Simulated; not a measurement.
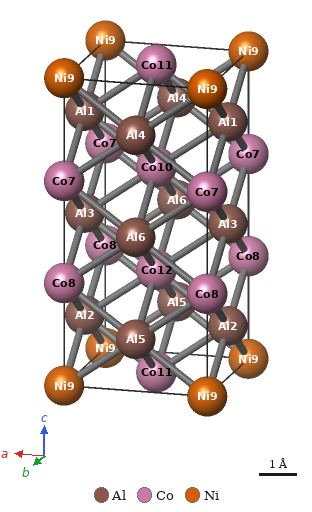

Solid Al6Co5Ni (a generated structure, set up in P4/mmm), before the relaxation. A ball-and-stick model of the cell of the calculation, seen from a free direction.

Level of theory: DFT PBE, scalar-relativistic, plane waves, PAW.

Input
```yaml
crystal:
  lattice:
    - [4.0334927, 0.0, 0.0]
    - [0.0, 4.0334927, 0.0]
    - [0.0, 0.0, 8.6330654]
  atoms:
    - { symbol: Al, position: [0.0, 0.5, 0.831681] }
    - { symbol: Al, position: [0.0, 0.5, 0.168319] }
    - { symbol: Al, position: [0.0, 0.5, 0.5] }
    - { symbol: Al, position: [0.5, 0.0, 0.831681] }
    - { symbol: Al, position: [0.5, 0.0, 0.168319] }
    - { symbol: Al, position: [0.5, 0.0, 0.5] }
    - { symbol: Co, position: [0.0, 0.0, 0.666079] }
    - { symbol: Co, position: [0.0, 0.0, 0.333921] }
    - { symbol: Ni, position: [0.0, 0.0, 0.0], spin: 0.12 }
    - { symbol: Co, position: [0.5, 0.5, 0.667112], spin: 0.2 }
    - { symbol: Co, position: [0.5, 0.5, 0.0], spin: 0.42 }
    - { symbol: Co, position: [0.5, 0.5, 0.332888], spin: 0.2 }
basis:
  ecutwfc: 420
kpoints:
  mp_grid: { grid: [10, 10, 6] }
hamiltonian:
  xc: pbe
scf:
  occupations: { method: gaussian, width: 0.2 }
output:
  forces: true
  stress: true
  eigenvalues: true
  populations: true
magnetization:
  spin_polarized: true
relax:
  adjacent_minimum: "off"
  f_tol: 0.001
  max_steps: 60
  cell: { stress_tol: 0.01 }
```

Run as
```bash
dft run input.yaml --threads 4 --pin off --max-ram 8192MiB --backend cpu --events-out ev --progress --plain --runs-dir out
```

Where does the relaxation end?

No atom moves by more than 0.005 Å relative to the cell. The drawn cell changes at constant volume: a = b 4.033 → 4.048 Å (+0.3 %), c 8.633 → 8.570 Å (−0.7 %). The space group stays P4/mmm (No. 123). After 6 accepted moves (8 points after the start) the energy has fallen by 0.2 meV per atom. Largest force component: 0.011 eV/Å at the start, 0.00016 eV/Å at the end. The pressure goes from 0.00 to 0.00 GPa. The SCF was repeated twice at an unchanged geometry on a basis and grid sized afresh for the cell, which shifted the energy by less than 0.05 meV per atom at most. The program noted that the starting moments weren't kept.

Final geometry:

```xyz
12
Lattice="4.0475 0.0000 0.0000 0.0000 4.0475 0.0000 0.0000 0.0000 8.5699" Properties=species:S:1:pos:R:3 pbc="T T T"
Al    4.0475    2.0238    7.1296
Al    4.0475    2.0238    1.4403
Al    4.0475    2.0238    4.2850
Al    2.0238    4.0475    7.1296
Al    2.0238    4.0475    1.4403
Al    2.0238    4.0475    4.2850
Co    4.0475    4.0475    5.7103
Co    4.0475    4.0475    2.8596
Ni    4.0475    4.0475    0.0000
Co    2.0238    2.0238    5.7190
Co    2.0238    2.0238    0.0000
Co    2.0238    2.0238    2.8509
```

Run time: the PBE cell relaxation behind this (12 atoms in its input) needed 4.5 min of wall time on 4 threads of Intel Xeon 6975P-C (Granite Rapids), with a peak memory of 1.6 GiB. The host was shared with other jobs. The program was a development build.
